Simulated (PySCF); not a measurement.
**NMR shielding calculation of C$_{3}$H$_{6}$F$_{6}$O$_{2}$Si**

- system: C$_{3}$H$_{6}$F$_{6}$O$_{2}$Si, SMILES OC(C(F)(F)F)C(F)(F)F.O[SiH3]
- method: GIAO PBE0/pcSseg-1 NMR shielding, non-relativistic, gas phase (PySCF 2.14.0)

The geometry comes from this level: GFN2-xTB. Figures and captions count atoms from 1; the log counts them from 0 in places.

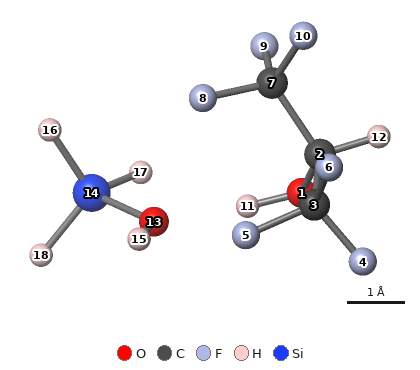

The input geometry (ball-and-stick view, seen at a tilt; atoms are numbered from 1 in the order of the input). Bond lengths as drawn: C–C 1.55 Å, C–F 1.33 to 1.34 Å, C–H 1.10 Å, C–O 1.37 Å, H–O 0.96 to 0.99 Å, H–Si 1.45 to 1.46 Å and O–Si 1.64 Å.

Input file
```
{"job": {"kind": "nmr", "xc": "PBE0", "basis": "pcSseg-1"}, "charge": 0, "multiplicity": 1, "parts": [{"atoms": "0-11", "charge": 0, "multiplicity": 1}, {"atoms": "12-17", "charge": 0, "multiplicity": 1}]}
O     -0.109892    -1.330150    -1.343563
C     -0.212787    -0.175372    -0.604964
C      1.134856     0.214391     0.046836
F      2.052758     0.468162    -0.884478
F      1.623975    -0.766942     0.817070
F      1.036245     1.304075     0.812016
C     -1.312393    -0.260314     0.479181
F     -0.933369    -0.975837     1.544689
F     -2.408607    -0.839027    -0.008661
F     -1.665423     0.949485     0.923120
H      0.050692    -2.120412    -0.767920
H     -0.490440     0.639154    -1.289418
O      0.289675    -3.331704     0.398154
Si    -0.698752    -4.633813     0.571898
H      0.930691    -3.105563     1.069179
H     -1.498044    -4.468180     1.782186
H     -1.465180    -4.544201    -0.660693
H      0.125232    -5.837651     0.662908
```

The first line tells a small driver script what to run in PySCF; the rest is the geometry in Å.

Launch command:
```bash
OMP_NUM_THREADS=1 python <driver script> task.json out
```

The program's output
```
coarse grid: 17296 points
cycle   1  E = -1155.4271256233  dE =  1.930e+00  |g| = 1.482e+00  |ddm| = 3.649e+00
cycle   2  E = -1154.9314876443  dE =  4.956e-01  |g| = 2.321e+00  |ddm| = 2.168e+00
cycle   3  E = -1155.7907770496  dE = -8.593e-01  |g| = 9.931e-02  |ddm| = 1.472e+00
cycle   4  E = -1155.7917348195  dE = -9.578e-04  |g| = 7.406e-02  |ddm| = 1.136e-01
cycle   5  E = -1155.7926466435  dE = -9.118e-04  |g| = 1.416e-02  |ddm| = 4.976e-02
cycle   6  E = -1155.7926754096  dE = -2.877e-05  |g| = 4.378e-03  |ddm| = 1.108e-02
cycle   7  E = -1155.7926791183  dE = -3.709e-06  |g| = 5.652e-04  |ddm| = 3.330e-03
final grid: 169824 points
cycle   8  E = -1155.9189238494  dE = -7.493e-05  |g| = 9.999e-03  |ddm| = 2.630e-02
cycle   9  E = -1155.9189057817  dE =  1.807e-05  |g| = 1.461e-02  |ddm| = 1.435e-02
cycle  10  E = -1155.9189409746  dE = -3.519e-05  |g| = 4.756e-04  |ddm| = 8.420e-03
cycle  11  E = -1155.9189410028  dE = -2.819e-08  |g| = 2.785e-04  |ddm| = 5.556e-04
cycle  12  E = -1155.9189410152  dE = -1.244e-08  |g| = 8.557e-05  |ddm| = 2.175e-04
cycle  13  E = -1155.9189410162  dE = -1.015e-09  |g| = 2.005e-05  |ddm| = 5.674e-05
cycle  14  E = -1155.9189410163  dE = -6.867e-11  |g| = 4.491e-06  |ddm| = 1.572e-05
converged SCF energy = -1155.9189410163

GIAO shielding tensors (ppm)
atom      isotropic    diamagn.    paramagn.     s11        s22        s33       span
  0 O      307.180     389.978     -82.799    279.827    306.453    335.258     55.432
  1 C      110.223     248.443    -138.221     94.716    109.406    126.547     31.831
  2 C       54.982     242.833    -187.851     51.192     53.964     59.790      8.598
  3 F      256.209     472.323    -216.114    174.142    251.916    342.569    168.427
  4 F      272.580     476.171    -203.591    197.594    273.989    346.157    148.563
  5 F      261.878     475.235    -213.357    183.023    269.054    333.556    150.533
  6 C       54.946     244.136    -189.190     50.325     55.700     58.815      8.490
  7 F      265.787     477.000    -211.214    187.496    271.226    338.638    151.142
  8 F      259.261     472.167    -212.906    174.799    263.630    339.354    164.555
  9 F      254.098     474.775    -220.678    174.326    254.331    333.635    159.308
 10 H       24.532      31.611      -7.079     11.545     16.151     45.901     34.356
 11 H       27.291      30.023      -2.731     24.901     26.162     30.812      5.911
 12 O      322.524     401.155     -78.632    279.777    320.227    367.568     87.791
 13 Si     380.393     878.831    -498.438    341.691    347.448    452.040    110.349
 14 H       30.536      33.787      -3.251     21.136     28.107     42.364     21.228
 15 H       26.615      28.165      -1.550     22.845     25.698     31.301      8.456
 16 H       26.761      28.680      -1.919     23.114     26.087     31.083      7.970
 17 H       26.607      26.283       0.323     22.894     24.695     32.231      9.337

== part 1 alone, relaxed ==
coarse grid: 12104 points
cycle   1  E = -788.5828977130  dE =  1.879e+00  |g| = 1.338e+00  |ddm| = 3.030e+00
cycle   2  E = -788.2054064404  dE =  3.775e-01  |g| = 2.087e+00  |ddm| = 1.786e+00
cycle   3  E = -788.8784550735  dE = -6.730e-01  |g| = 7.974e-02  |ddm| = 1.166e+00
cycle   4  E = -788.8791816845  dE = -7.266e-04  |g| = 5.305e-02  |ddm| = 8.525e-02
cycle   5  E = -788.8796898671  dE = -5.082e-04  |g| = 1.104e-02  |ddm| = 3.572e-02
cycle   6  E = -788.8797051840  dE = -1.532e-05  |g| = 3.569e-03  |ddm| = 7.419e-03
cycle   7  E = -788.8797073512  dE = -2.167e-06  |g| = 4.320e-04  |ddm| = 2.691e-03
final grid: 125200 points
cycle   8  E = -788.9854968643  dE = -6.148e-05  |g| = 9.036e-03  |ddm| = 2.306e-02
cycle   9  E = -788.9854820665  dE =  1.480e-05  |g| = 1.332e-02  |ddm| = 1.267e-02
cycle  10  E = -788.9855110211  dE = -2.895e-05  |g| = 4.266e-04  |ddm| = 7.214e-03
cycle  11  E = -788.9855110462  dE = -2.517e-08  |g| = 2.441e-04  |ddm| = 4.990e-04
cycle  12  E = -788.9855110561  dE = -9.871e-09  |g| = 7.161e-05  |ddm| = 1.874e-04
cycle  13  E = -788.9855110568  dE = -7.074e-10  |g| = 1.674e-05  |ddm| = 4.805e-05
converged SCF energy = -788.9855110568

GIAO shielding tensors (ppm)
atom      isotropic    diamagn.    paramagn.     s11        s22        s33       span
  0 O      308.918     386.437     -77.519    268.360    301.405    356.988     88.628
  1 C      110.040     246.020    -135.980     98.262    107.502    124.356     26.093
  2 C       56.809     239.569    -182.760     50.906     57.534     61.987     11.081
  3 F      254.941     470.387    -215.446    174.816    247.578    342.429    167.613
  4 F      267.101     472.188    -205.087    191.771    273.544    335.989    144.218
  5 F      257.964     472.979    -215.015    179.906    257.326    336.659    156.753
  6 C       55.828     241.292    -185.464     51.476     56.218     59.789      8.314
  7 F      269.593     472.777    -203.184    195.239    276.066    337.474    142.235
  8 F      263.864     472.382    -208.518    177.195    262.834    351.563    174.368
  9 F      257.176     472.537    -215.362    177.919    260.958    332.649    154.730
 10 H       29.631      30.499      -0.868     19.743     26.773     42.378     22.634
 11 H       27.184      29.066      -1.882     24.949     26.415     30.190      5.241

== part 2 alone, relaxed ==
coarse grid: 5192 points
cycle   1  E = -366.8116448458  dE =  5.066e-02  |g| = 6.931e-01  |ddm| = 2.032e+00
cycle   2  E = -366.6843513139  dE =  1.273e-01  |g| = 1.075e+00  |ddm| = 1.264e+00
cycle   3  E = -366.8949007401  dE = -2.105e-01  |g| = 4.579e-02  |ddm| = 8.900e-01
cycle   4  E = -366.8953478826  dE = -4.471e-04  |g| = 7.384e-03  |ddm| = 4.375e-02
cycle   5  E = -366.8953577652  dE = -9.883e-06  |g| = 1.118e-03  |ddm| = 6.890e-03
final grid: 44624 points
cycle   6  E = -366.9160108010  dE = -5.620e-06  |g| = 5.438e-03  |ddm| = 8.477e-03
cycle   7  E = -366.9160047285  dE =  6.073e-06  |g| = 8.070e-03  |ddm| = 8.138e-03
cycle   8  E = -366.9160156387  dE = -1.091e-05  |g| = 1.014e-04  |ddm| = 4.919e-03
cycle   9  E = -366.9160156405  dE = -1.783e-09  |g| = 1.607e-05  |ddm| = 8.260e-05
cycle  10  E = -366.9160156405  dE = -6.310e-11  |g| = 5.215e-06  |ddm| = 2.282e-05
converged SCF energy = -366.9160156405

GIAO shielding tensors (ppm)
atom      isotropic    diamagn.    paramagn.     s11        s22        s33       span
  0 O      338.923     387.979     -49.056    290.217    347.347    379.206     88.988
  1 Si     385.940     878.295    -492.355    344.479    349.419    463.922    119.443
  2 H       31.367      31.247       0.120     23.372     25.986     44.744     21.372
  3 H       26.832      29.014      -2.182     23.736     25.421     31.339      7.603
  4 H       26.604      29.123      -2.519     23.566     25.028     31.217      7.651
  5 H       26.604      29.125      -2.521     23.577     25.030     31.205      7.628
```

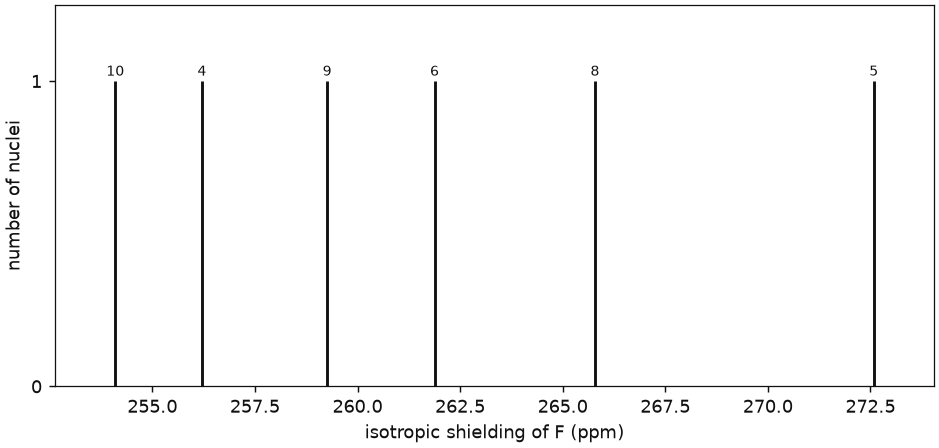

Isotropic shieldings of the fluorine nuclei in this fixed geometry, labelled by atom number; shielding grows to the right, so chemical shift grows to the left. The least shielded is F10 (254.1 ppm), the most shielded F5 (272.6 ppm).

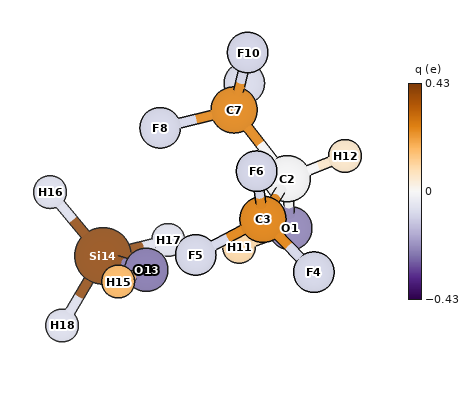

Hirshfeld charges, as the colour of each atom (ball-and-stick view, seen at a tilt; atoms are numbered from 1 in the order of the input). By element: O −0.25 to −0.23, C −0.01 to +0.25, F −0.09 to −0.08, H −0.08 to +0.17 and Si +0.41 e.

Key numbers

```json
{"quantity": "outcome", "value": "converged"}
{"quantity": "total energy", "value": "−1155.918941 hartree"}
{"quantity": "HOMO", "value": "−8.79 eV"}
{"quantity": "LUMO", "value": "−0.23 eV"}
{"quantity": "dipole moment", "value": "2.42 D"}
{"quantity": "isotropic shielding, O", "value": "307.2 to 322.5 ppm"}
{"quantity": "isotropic shielding, C", "value": "54.9 to 110.2 ppm"}
{"quantity": "isotropic shielding, F", "value": "254.1 to 272.6 ppm"}
{"quantity": "isotropic shielding, H", "value": "24.5 to 30.5 ppm"}
{"quantity": "isotropic shielding, Si", "value": "380.4 ppm"}
{"quantity": "hardware", "value": "1 CPU thread, shared host"}
{"quantity": "wall time", "value": "79 s"}
{"quantity": "peak memory", "value": "1.3 GiB"}
```

Hardware: one thread of Intel Xeon Platinum 8488C. The machine was shared with other jobs.
